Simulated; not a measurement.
# F-CC-F chair monolayer: how its atoms lie

F-CC-F chair monolayer; a = 2.598 Å in the plane. This is the relaxed structure, by PBE with D3(BJ) dispersion.

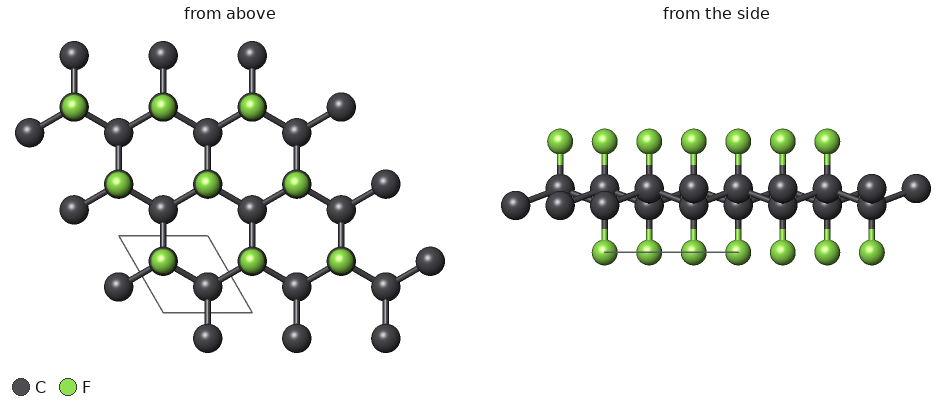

From bottom to top the planes hold F, C, C, F, and the layer measures 3.24 Å from the lowest to the highest nuclei. Each C has three C and one F neighbours, 1.37–1.58 Å away, at the corners of a distorted tetrahedron.

Cost of the run (cell relaxation, PBE-D3(BJ), CF, 4 atoms, k-mesh 18×18×1, cutoff 420 eV): 87 s of wall time on 2 threads of Intel Xeon at 2.50GHz (Skylake/Cascade Lake), shared host.
